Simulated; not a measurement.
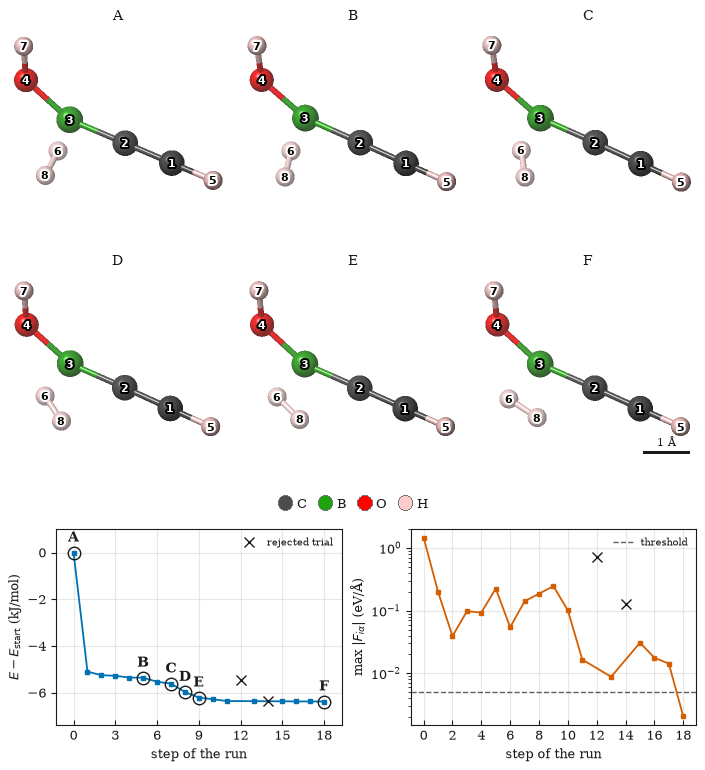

Frames of a relaxation of C₂H₄BO (charge +1), marked on the history of the run. A ball-and-stick model, seen from a free direction.



Theory: RKS PBE0-D4/def2-TZVP.

Input
```yaml
crystal:
  periodic: [false, false, false]
  atoms:
    - {symbol: C, position_ang: [0.352044, 1.911136, -1.457366]}
    - {symbol: C, position_ang: [0.181576, 0.992143, -0.654118]}
    - {symbol: B, position_ang: [-0.025168, -0.100684, 0.298628]}
    - {symbol: O, position_ang: [-0.158977, -1.365730, 0.557342]}
    - {symbol: H, position_ang: [0.503303, 2.719708, -2.172205]}
    - {symbol: H, position_ang: [0.204347, 0.419723, 1.889214]}
    - {symbol: H, position_ang: [-0.110535, -2.043778, -0.151713]}
    - {symbol: H, position_ang: [-0.540496, 0.642005, 1.704779]}
basis:
  gaussian: {orbitals: def2-TZVP}
total_charge: 1
hamiltonian: {xc: pbe0, dispersion: d4}
relax: {f_tol: 0.005, max_steps: 200}
```

Launched with:
```bash
dft run in.yaml --threads 2 --pin off --events-out ev --progress --plain --max-ram 4352MiB
```

What happens along the run?

Answer. The atom that moves furthest after the best rigid fit is H8 (0.50 Å). By element the largest moves are H 0.50 Å, C 0.04 Å, O 0.03 Å, B 0.02 Å. Near-neighbour distances that change, for instance: B3–H8 1.672 → 1.639 Å, C1–C2 1.232 → 1.207 Å, H6–H8 0.799 → 0.777 Å, C1–H5 1.090 → 1.073 Å. The energy falls by 6.37 kJ/mol in 16 accepted moves (18 points after the start). Largest force component: 1.5 eV/Å at the start, 0.0021 eV/Å at the end. The line search rejected the trial steps at points 12, 14 of the run, counted from 0. From step 0 to 5: H8 moves most (0.11 Å), energy −5.35 kJ/mol. From step 5 to 7: H8 moves most (0.11 Å), energy −0.25 kJ/mol. From step 7 to 8: H atoms move most (0.15 Å), energy −0.36 kJ/mol. From step 8 to 9: H atoms move most (0.08 Å), energy −0.24 kJ/mol. From step 9 to 18: H6 moves most (0.10 Å), energy −0.17 kJ/mol.

The PBE0-D4/def2-TZVP run behind this (8 atoms in its input) took 26 s of wall time on 2 threads of Intel Xeon 6975P-C. The host was shared, and the program was a development build.
